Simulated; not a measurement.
# Graphene monolayer in a perpendicular field

What dipole does a perpendicular field induce in the graphene monolayer? A positive field points along +c.

Program: an electronic-structure code. Level of theory: plane-wave DFT, PBE-D3(BJ), built-in PAW (set soft_1); PAW set soft_1. Results are calculated unless marked as measured.

### Step 1. Set-up

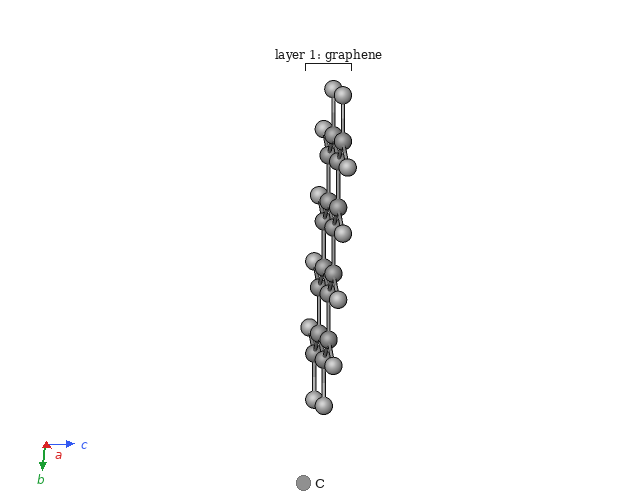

The starting structure, seen from the side, with the c axis across the page (carbon grey). 2×4×1 cells are drawn. Some periodic images of atoms are drawn too.

The cell holds 2 atoms: 2 C. Cell: a = 2.467 Å, b = 2.467 Å, c = 31.000 Å, α = 90.0°, β = 90.0°, γ = 120.0°. Vacuum lies along c.

### Step 2. Relaxing the slab

The starting cell is a guess, so the in-plane lattice and the atoms are relaxed first, with the slab cut off from its images along the normal.

Contents of input.yaml:

```yaml
crystal:
  lattice:
    - [2.467, 0.0, 0.0]
    - [-1.2335, 2.1364846711, 0.0]
    - [0.0, 0.0, 31.0]
  atoms:
    - { symbol: C, position: [0.6666666667, 0.3333333333, 0.5] }
    - { symbol: C, position: [0.3333333333, 0.6666666667, 0.5] }
  periodic: [true, true, false]
kpoints:
  mp_grid: { grid: [18, 18, 1] }
hamiltonian:
  xc: pbe
  dispersion: d3bj
  pseudopotentials: { kind: paw, paw: { folder: soft_1 } }
scf:
  occupations: { method: fermi_dirac, width: 0.05 }
  convergence: { dr2_threshold: 1.0e-09 }
relax:
  f_tol: 0.004
  max_steps: 90
  cell: {}
output:
  write_potential: true
  write_density: true
  volumetric_format: npy
```

Started as:

```
$ dft run input.yaml --threads 2 --pin off --max-ram 3072MiB --backend cpu --events-out ev --progress --plain --runs-dir out
```

Numbers of over 12 decimals in the logs are rounded to 6 here.

Output:

```text
Warning: relax.cell: scf.convergence.dr2_threshold = 1e-9 eV is looser than the 2e-10 eV advised for a relaxation that steers and ends on the stress (1e-10 eV for each atom of the cell: 2). What an SCF threshold leaves in a stress goes as its square root, and in the free energy as the threshold itself, and one threshold admits the most on a small cell: [figures from the program's tests cut] Set scf.convergence.dr2_threshold to 2e-10 eV or tighter. The threshold is an SCF's pass mark: one that does not reach it within its budget of iterations ends unconverged, or closes short of it on a stop that the run arms, and scf.convergence.dr2_threshold's page says what that costs each kind of run
Engine: dft, aarch64-unknown-linux-gnu
Pseudopotentials: kind: paw
Pseudopotential: C, paw, valence charge 4, recommended cutoff 420 eV (normal), soft_1/C.paw
Functional definition: PBE
  parameter kappa = 0.804
  parameter beta = 0.066725
  exchange = pbe_x(kappa = kappa, mu = beta*pi^2/3)
  correlation = pbe_c(beta = beta)
Crystal: 2 atoms, lattice volume = 163.392 Å³
Basis set: ecut = 420 eV, 3073 PW (Γ), exchange–correlation on 36×36×432 points (8 copies of the dense FFT grid, shifted against one another)
Bands: 8, of which v1, the nominal top of the filled ones, is band 4 counted from 1 (3 counted from 0)
Symmetry: 24 space group operations
Space group: P6/mmm (ITA 191), of the structure as read, at distance tolerance 5.5e-5 Å
k-points: 37 of 324
Non-local potential: C, projectors of the file, l = 0: 2, l = 1: 2, l = 2: 1
PAW form: soft (Blöchl's): semilocal exchange-correlation on the pseudo side does not see the compensation charge
PAW one-centre angular grid: C, 110 points (default); XC on 64 Gauss nodes
Initial density: superposition of atomic densities (neutral atoms: chi_scale 0, normalization atom)
Initial wavefunctions: pseudopotential atomic-orbital guess
Functional: x = pbe(κ = 0.804, μ = 0.219515), c = pbe(β = 0.066725)
SCF iter   1: F=—  HF=-503.217647 eV  |F-HF|=—  |Δ(HF+E_count)|=         —  Δρ=4.20e-2  dr2=2.63e0  ethr=3.10e-3  ⟨swp⟩=10.4  Hψ=3382  notcnv=0
preconditioner: auto → LDOS  [metal: Δε(μ)=0.000 eV  Ē_g=18.575 eV  σ=0.050 eV  W_gap=0.00  n_scr=16 (ndim 8)  ℏωp=8.2 eV  f_vac=0.838  D(μ)=0.12/eV (n_scr^D=2)  β→1.0]
SCF iter   2: F=—  HF=-502.217610 eV  |F-HF|=—  |Δ(HF+E_count)|=    1.00e0  Δρ=1.43e-2  dr2=3.59e-1  ethr=3.10e-3  ⟨swp⟩=4.7  Hψ=1237  notcnv=0
SCF iter   3: F=—  HF=-502.061971 eV  |F-HF|=—  |Δ(HF+E_count)|=   1.56e-1  Δρ=8.68e-4  dr2=1.17e-3  ethr=3.10e-3  ⟨swp⟩=3.7  Hψ=1027  notcnv=0
SCF iter   4: F=—  HF=-502.061316 eV  |F-HF|=—  |Δ(HF+E_count)|=   6.55e-4  Δρ=8.17e-5  dr2=8.32e-6  ethr=1.47e-5  ⟨swp⟩=3.9  Hψ=813  notcnv=0
SCF iter   5: F=—  HF=-502.061348 eV  |F-HF|=—  |Δ(HF+E_count)|=   3.21e-5  Δρ=1.27e-5  dr2=2.46e-7  ethr=1.04e-7  ⟨swp⟩=2.9  Hψ=645  notcnv=0
SCF iter   6: F=—  HF=-502.061353 eV  |F-HF|=—  |Δ(HF+E_count)|=   5.80e-6  Δρ=1.09e-6  dr2=1.06e-9  ethr=1.25e-11  ⟨swp⟩=9.9  Hψ=2205  notcnv=0
SCF iter   7: F=-502.061353 eV  HF=-502.061353 eV  |F-HF|=4.13e-10  |Δ(HF+E_count)|=   9.74e-9  Δρ=2.05e-7  dr2=9.26e-11  ethr=1.25e-11  ⟨swp⟩=8.4  Hψ=1468  notcnv=0
SCF 1 converged in 7 iterations: F = -502.061353 eV  dr2 = 9.26e-11
  greatest PAW one-centre occupation: 0.673 electrons in one spin orbital (limit 2), on the C atom at site 1 (counted from 0), in its partial waves of l = 0
relax step   1: F+E_penalty+E_count = -502.06135350 eV  Δ(F+E_penalty+E_count) = +0.000e0 eV  max|allowed force component| = 5.366e-16 eV/Å  Δτ_max = 0.0000 Å  P = -0.223 N/m  Ω = 163.392 Å³  fix = [c, alpha, beta]  reactions: c -0.000 N/m  (7 SCF iters, accepted)
Crystal: 2 atoms, lattice volume = 163.286 Å³
Initial density: handed on by an earlier stage of this run
Initial wavefunctions: those handed on with the density
iter 1 solved again at ethr=1.07e-7 eV; its pass at ethr=3.10e-3 eV (dr2=8.58e-6 eV) is discarded
SCF iter   1: F=—  HF=-502.061383 eV  |F-HF|=—  |Δ(HF+E_count)|=         —  Δρ=6.79e-5  dr2=8.55e-6  ethr=1.07e-7  ⟨swp⟩=2.7  Hψ=2164  notcnv=0
preconditioner: auto → LDOS  [metal: Δε(μ)=0.000 eV  Ē_g=16.157 eV  σ=0.050 eV  W_gap=0.00  n_scr=16 (ndim 8)  ℏωp=8.2 eV  f_vac=0.858  D(μ)=0.12/eV (n_scr^D=2)  β→1.0]
SCF iter   2: F=—  HF=-502.061402 eV  |F-HF|=—  |Δ(HF+E_count)|=   1.90e-5  Δρ=2.67e-5  dr2=1.26e-6  ethr=1.07e-7  ⟨swp⟩=2.1  Hψ=567  notcnv=0
SCF iter   3: F=—  HF=-502.061409 eV  |F-HF|=—  |Δ(HF+E_count)|=   7.15e-6  Δρ=1.19e-6  dr2=2.14e-9  ethr=1.58e-8  ⟨swp⟩=2.9  Hψ=557  notcnv=0
SCF iter   4: F=-502.061409 eV  HF=-502.061409 eV  |F-HF|=4.77e-10  |Δ(HF+E_count)|=   4.53e-8  Δρ=1.37e-7  dr2=4.67e-11  ethr=1.25e-11  ⟨swp⟩=9.9  Hψ=1686  notcnv=0
SCF 2 converged in 4 iterations: F = -502.061409 eV  dr2 = 4.67e-11
relax step   2: F+E_penalty+E_count = -502.06140914 eV  Δ(F+E_penalty+E_count) = -5.564e-5 eV  max|allowed force component| = 1.480e-15 eV/Å  Δτ_max = 0.0000 Å  P = -0.083 N/m  Ω = 163.286 Å³  energy of the carried Pulay correction = +2.294e-5 eV  fix = [c, alpha, beta]  reactions: c -0.000 N/m  (4 SCF iters, accepted)
Crystal: 2 atoms, lattice volume = 163.223 Å³
iter 1 solved again at ethr=3.72e-8 eV; its pass at ethr=3.10e-3 eV (dr2=2.98e-6 eV) is discarded
SCF iter   1: F=—  HF=-502.061402 eV  |F-HF|=—  |Δ(HF+E_count)|=         —  Δρ=4.00e-5  dr2=2.97e-6  ethr=3.72e-8  ⟨swp⟩=2.6  Hψ=2194  notcnv=0
SCF iter   2: F=—  HF=-502.061426 eV  |F-HF|=—  |Δ(HF+E_count)|=   2.43e-5  Δρ=1.57e-5  dr2=4.35e-7  ethr=3.71e-8  ⟨swp⟩=2.2  Hψ=495  notcnv=0
SCF iter   3: F=—  HF=-502.061428 eV  |F-HF|=—  |Δ(HF+E_count)|=   1.99e-6  Δρ=6.31e-7  dr2=5.19e-10  ethr=1.25e-11  ⟨swp⟩=9.6  Hψ=2213  notcnv=0
SCF iter   4: F=-502.061428 eV  HF=-502.061428 eV  |F-HF|=1.00e-10  |Δ(HF+E_count)|=   2.59e-8  Δρ=3.97e-8  dr2=9.87e-13  ethr=6.48e-12  ⟨swp⟩=6.7  Hψ=1671  notcnv=0
SCF 3 converged in 4 iterations: F = -502.061428 eV  dr2 = 9.87e-13
relax step   3: F+E_penalty+E_count = -502.06142786 eV  Δ(F+E_penalty+E_count) = -1.871e-5 eV  max|allowed force component| = 4.811e-16 eV/Å  Δτ_max = 0.0000 Å  P = +0.000 N/m  Ω = 163.223 Å³  energy of the carried Pulay correction = +3.645e-5 eV  fix = [c, alpha, beta]  reactions: c +0.000 N/m  (4 SCF iters, accepted)
Initial wavefunctions: pseudopotential atomic-orbital guess (no wavefunctions were taken with the density)
iter 1 solved again at ethr=3.37e-7 eV; its pass at ethr=3.10e-3 eV (dr2=2.70e-5 eV) is discarded
SCF iter   1: F=—  HF=-502.061363 eV  |F-HF|=—  |Δ(HF+E_count)|=         —  Δρ=1.50e-6  dr2=3.94e-10  ethr=3.37e-7  ⟨swp⟩=5.0  Hψ=4299  notcnv=0
eigensolver tolerance schedule: the retry pair's looser diagonalisation over-reported the residual by 68494.26 of it (diagonalisation noise at an unbounded share of the residual, at the tolerance the schedule requests for it); recorded, not acted on — ethr = c·dr2/N_el stays at c = 1.0e-1
preconditioner: auto → LDOS  [metal: Δε(μ)=0.000 eV  Ē_g=16.154 eV  σ=0.050 eV  W_gap=0.00  n_scr=16 (ndim 8)  ℏωp=8.2 eV  f_vac=0.858  D(μ)=0.12/eV (n_scr^D=2)  β→1.0]
SCF iter   2: F=—  HF=-502.061392 eV  |F-HF|=—  |Δ(HF+E_count)|=   2.93e-5  Δρ=2.43e-7  dr2=2.60e-11  ethr=4.92e-12  ⟨swp⟩=18.0  Hψ=2893  notcnv=0
SCF iter   3: F=-502.061392 eV  HF=-502.061392 eV  |F-HF|=1.22e-11  |Δ(HF+E_count)|=  4.30e-11  Δρ=2.05e-8  dr2=3.38e-13  ethr=1.00e-12  ⟨swp⟩=6.2  Hψ=1584  notcnv=0
SCF 4 converged in 3 iterations: F = -502.061392 eV  dr2 = 3.38e-13
relax step   4: F+E_penalty+E_count = -502.06139235 eV  Δ(F+E_penalty+E_count) = +3.550e-5 eV  max|allowed force component| = 5.736e-16 eV/Å  Δτ_max = 0.0000 Å  P = -0.001 N/m  Ω = 163.223 Å³  fix = [c, alpha, beta]  reactions: c -0.000 N/m  stress off target by 1.25e-3 N/m on what of the cell is left free  SCF on the basis re-selected at this cell (its energy is not comparable with the rows above)  (3 SCF iters)
basis re-selected at this cell: Δ(F+E_penalty+E_count) = +3.550e-5 eV, ΔP = -0.001 N/m vs the last step (what re-selecting the basis moved, of the pressure what is left beyond the Pulay correction that the steps carried, after the strain that the cell walked since its last selection, with what the two solves' SCF thresholds leave and, on support functions, any second-order correction that the steps lacked; it is no m [...]
WARN: The output density's exchange-correlation potential varies sharply where the density is thin. Do not read a vacuum level from v_tot or v_xc, or from such a field of the output density. On a cell that repeats whose density bears no net charge and no dipole along the vacuum's axis use v_es (v_loc + v_h of the components); under efield.dipole_correction with no amplitude use v_es + v_field, which holds any externa [...]
SCF converged after 3 iterations
Free energy (F): -502.061392 eV
Harris-Foulkes:  -502.061392 eV  (|F-HF|=1.22e-11)
Internal energy: -502.060537 eV  (E = F + TS)
E sigma→0 (E₀):  -502.060964 eV
Entropy (-TS):   -0.000856 eV (-0.428 meV/atom)
Fermi energy:    -4.243342 eV
--- Per-component energies (eV) ---
  E_band       = -107.161798
  E_kinetic    = 176.906587
  E_local      = -8110.941412  (includes V_loc(G=0)·N_el)
  E_nonlocal   = 46.862701
  E_hartree    = 3955.623896
  E_xc         = -93.854101
  E_vxc        = -115.560156  (∫ρ·V_xc dr)
  E_paw        = -200.192559  (= ΣΔE_a)
  E_vpaw       = -15.677329  (= ΣTr[D̂ρ^β])
  E_aug_tail   = 0.000033  (compensation charges beyond the density's cutoff)
  E_ewald      = 3723.711443
  E_disp       = -0.177124  (pairwise vdW)
  E_smearing   = -0.000856  (= −TS)
  E_closure    = -0.000000  (closes the sum)
  Σ components = -502.061392   (vs F -502.061392, Δ=0.00e0)
--- Forces (eV/Å), atoms counted from 1 ---
  atom   1  C     -0.00000000     0.00000000    -0.00000000
  atom   2  C      0.00000000    -0.00000000     0.00000000
  max |Σ_I F_I| component: 3.70e-17 eV/Å
--- 2D stress c σ (N/m, compression-positive) ---
       -0.001249      -0.000000       0.000000
       -0.000000      -0.001249       0.000000
        0.000000       0.000000      -0.000000
  P = ½ c Tr σ = -0.0012 N/m
--- Band table (eV; the first three rows and the last of 37) ---
  k-point 0: bands = ["-23.7726", "-11.8685", "-7.2876", "-7.2876", "-0.9831", "-0.2200", "0.2268", "0.3454"]
  k-point 1: bands = ["-23.6998", "-11.7812", "-7.5858", "-7.4443", "-0.8842", "-0.1195", "0.3284", "0.4467"]
  k-point 2: bands = ["-23.4815", "-11.5202", "-8.4044", "-7.8607", "-0.5872", "0.1818", "0.6331", "0.7507"]
  k-point 36: bands = ["-16.8521", "-16.8521", "-14.8161", "-4.2433", "-4.2433", "6.3739", "8.6263", "8.6263"]
  the weakly bound empty levels are not read free of the cell's end (no_gap_told)
--- Relaxed structure (3 steps of the walk, 3 accepted, 1 SCFs on fresh bases) ---
  F+E_penalty+E_count = -502.06139235 eV   max|allowed force component| = 5.736e-16 eV/Å   (the final SCF, on the basis selected at the relaxed cell)
  cell:  # Å, volume = 163.2230 Å³
    - [2.465724, 0, 0]
    - [-1.232862, 2.135380, 0]
    - [0, 0, 31.0]
  atoms:
    - { symbol: C, position: [0.666667, 0.333333, 0.500000] }
    - { symbol: C, position: [0.333333, 0.666667, 0.500000] }
```

Elapsed: 9.1 s, on 2 threads of Arm Neoverse N1, shared host; peak memory 0.4 GiB; 18 s of CPU time.

Little changed from the start: no atom moved by 0.005 Å and no cell edge by 0.1 %.

This step gave:

| Quantity | Value |
| --- | --- |
| energy at zero smearing | -502.0610 eV |

The lattice constant a goes from 2.467 to 2.466 Å.

(Continued in part 2 of 2.)

[Logs are printed without paths, hosts, clocks, repeated set-up lines and the standing remarks that a program may print on its own settings, such as how far it seeks lower states.]

[Hosts, paths, dates, database ids (printed as entryN), source tags and the programs' standing remarks are cut or masked in the printed files.]

[Maps of the electrostatic potential energy from the program leave out the sawtooth potential of an applied field or a dipole correction, so their vacuum need not be flat; planar profiles and work functions include it.]
